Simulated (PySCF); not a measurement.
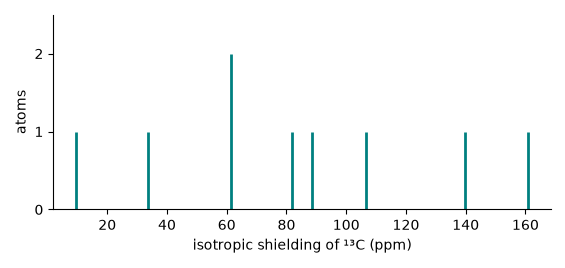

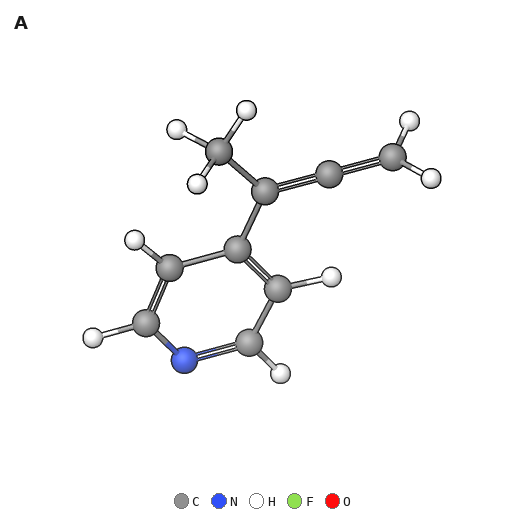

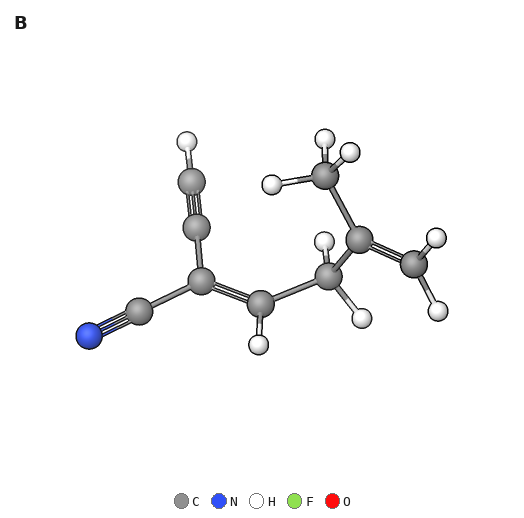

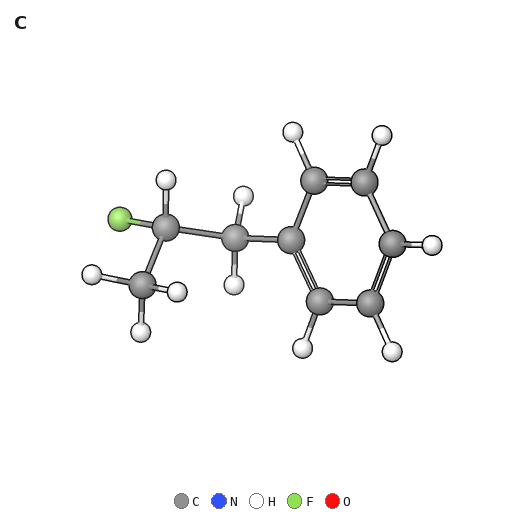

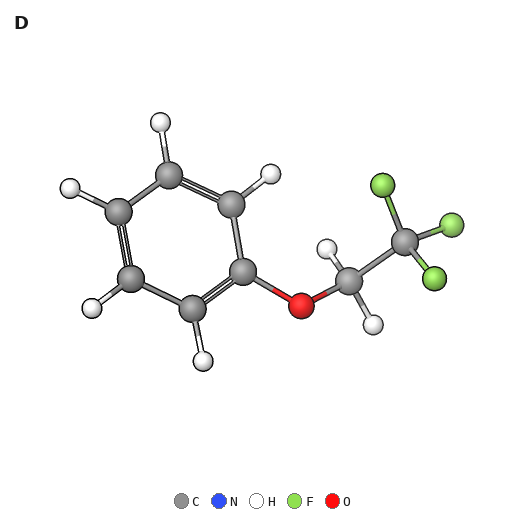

The sticks are computed shieldings of one of the molecules, for one fixed geometry (PBE0-D3(BJ)/def2-SVP) with near-equal lines merged to their mean. Low shielding means a high chemical shift. Method: GIAO PBE0/pcSseg-1 NMR shielding, non-relativistic, IEF-PCM benzene (PySCF 2.14.0).

> Match the spectrum to a structure.

B, `C#C/C(C#N)=C\CC(=C)C`. Its 9 C atoms give lines at 9.5, 33.6, 61.6 (2 atoms), 81.9, 88.5, 106.5, 139.8, 161.0 ppm.

Timing: 4 timed runs behind this (PBE0/pcSseg-1 NMR shielding; inputs of 19 to 21 atoms) needed 64 s to 1.7 min of wall time each, on one thread (processor not recorded).
